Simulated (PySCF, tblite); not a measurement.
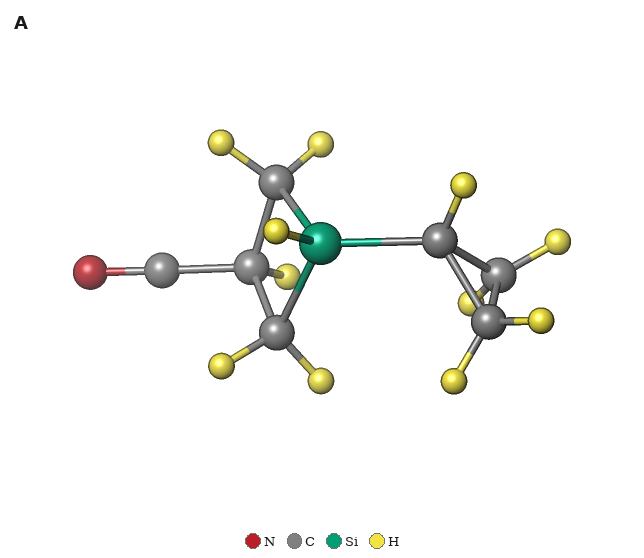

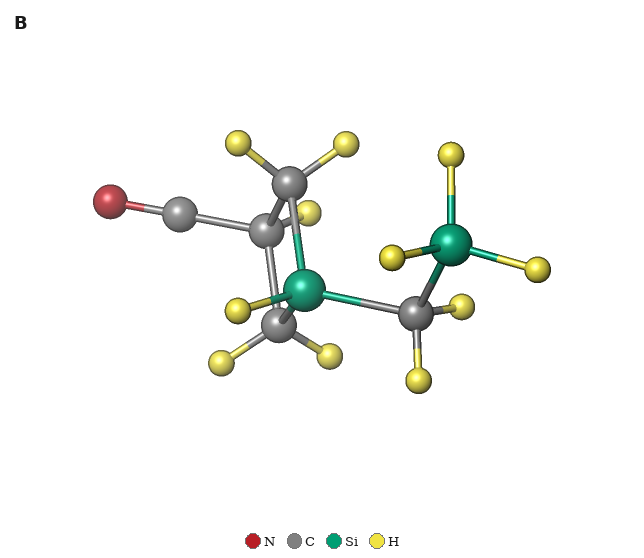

Two related species, optimised with GFN2-xTB; properties computed with PySCF 2.14.0. Both: charge 0, singlet.

> What are A and B?

A is C7H11NSi (N#C[C@H]1C[Si@H](C2CC2)C1), B is C5H11NSi2 (N#C[C@H]1C[Si@H](C[SiH3])C1).

Compare them. With PBE0/pcSseg-1: dipole moment (D), HOMO–LUMO gap (eV), HOMO energy (Kohn–Sham orbital) (eV), shielding of N (ppm), Hirshfeld charge of N (e), IAO charge of N (e). With GFN2-xTB: mean N–C length (Å).

```tsv
quantity	A	B
dipole moment (D)	5.12	4.79
HOMO–LUMO gap (eV)	8.21	8.21
HOMO energy (Kohn–Sham orbital) (eV)	−8.15	−8.27
shielding of N (ppm)	−30.0	−30.7
Hirshfeld charge of N (e)	−0.24	−0.24
IAO charge of N (e)	−0.26	−0.26
mean N–C length (Å)	1.145	1.145
```

Each is one conformer, and GFN2-xTB frequency runs at these geometries show minima.

The geometry is semi-empirical. Around Si such bond lengths and angles can be off by a tenth of an ångström or more and by several degrees, and values that hang on the shape move with them.

Wall times with 19 to 20 atoms in the input: PBE0/pcSseg-1 NMR shielding in PySCF (2 runs), 36 to 52 s each. They ran on one thread of Arm Neoverse V1. The hosts were shared with other jobs, which can slow a run.
